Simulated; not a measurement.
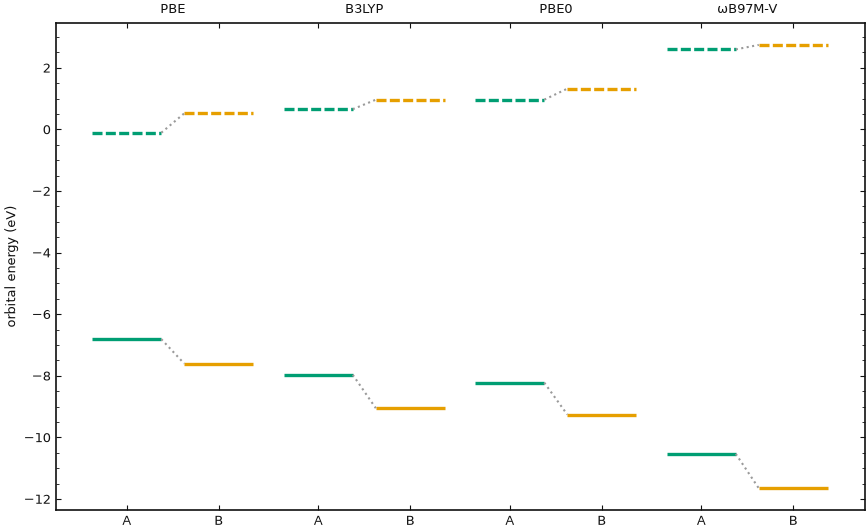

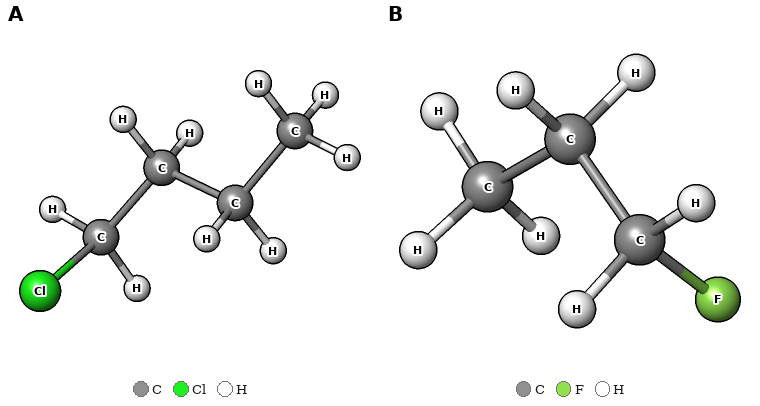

One change: A, C₄H₉Cl (SMILES CCCCCl), becomes B, C₃H₇F (SMILES CCCF). CH₂Cl (bound through C) on C is replaced by F. HOMO (solid) and LUMO (dashed) computed in def2-TZVPP at PBE0-D4/def2-TZVP geometries, both minima by their frequencies, gas phase. Empty levels above zero depend strongly on the basis.

What does the change do to HOMO and LUMO?

PBE: the HOMO falls by 0.80 eV, the LUMO rises by 0.63 eV, and the separation goes from 6.70 to 8.13 eV. B3LYP: the HOMO falls by 1.08 eV, the LUMO rises by 0.31 eV, and the separation goes from 8.62 to 10.01 eV. PBE0: the HOMO falls by 1.04 eV, the LUMO rises by 0.36 eV, and the separation goes from 9.19 to 10.58 eV. ωB97M-V: the HOMO falls by 1.12 eV, the LUMO rises by 0.15 eV, and the separation goes from 13.13 to 14.40 eV.

Do the functionals agree on the effect?

They agree on the direction for both levels; the HOMO shift lies between −1.12 and −0.80 eV and the LUMO shift between 0.15 and 0.63 eV, while the separations themselves differ by up to 6.4 eV between functionals.

Known limits of this run: one conformer of each flexible molecule.
